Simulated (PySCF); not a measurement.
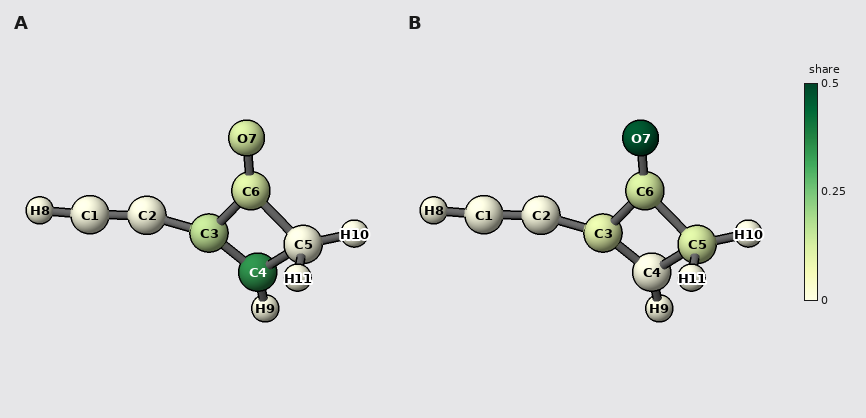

Each panel colours the atoms by their Löwdin share in one orbital (up to four of the largest shares; other atoms are shown as zero). Geometry: a frame of a GFN2-xTB molecular-dynamics simulation, not a minimum. Computed with PBE0/def2-SVPD (PySCF 2.14.0).

The panels show the HOMO, LUMO, in some order. Which is which?

A: LUMO, −2.20 eV; C4 0.35, C3 0.15, O7 0.12, C6 0.11
B: HOMO, −7.41 eV; O7 0.46, C6 0.12, C5 0.12, C3 0.10

Cost: the TDDFT PBE0/def2-SVPD run behind this (11 atoms in its input) took 39 s of wall time on one thread of Intel Xeon at 2.5 GHz, with a peak memory of 0.76 GiB. The host was shared, so the time is rough.
